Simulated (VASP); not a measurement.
# States at the faces of C(110)

A slab of C with (110) faces, 18 atoms in 9 layers, relaxed. Computed with PBE in VASP (a plane-wave cutoff of 440 eV and 9 × 7 × 1 k-points). The map gives the density of states of the atoms at each height, an atom.

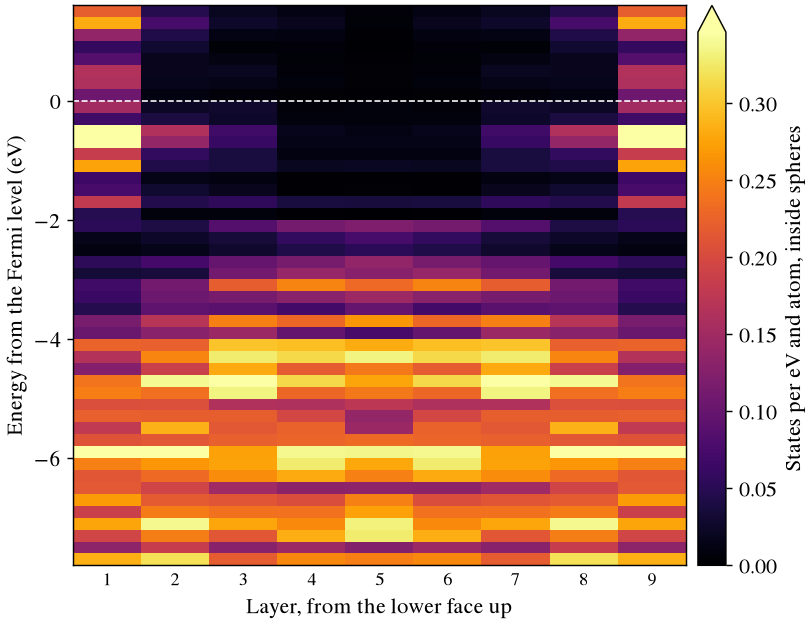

The slab has no gap, though the bulk crystal has one of 4.14 eV in the same calculation: states of the two faces fill it. The atoms at the faces have strong peaks near −0.5 eV and 1.3 eV, where the middle of the slab has far fewer states. Real surfaces can reconstruct in ways that this small, symmetric cell doesn't allow, which can remove such states. PBE gaps are as a rule too small.

Run time: 55 s on 4 MPI ranks of Intel Xeon 6975P-C (Granite Rapids), shared host (VASP, SCF and bands, PBE, C, 18 atoms, k-mesh 9×7×1, cutoff 440 eV).
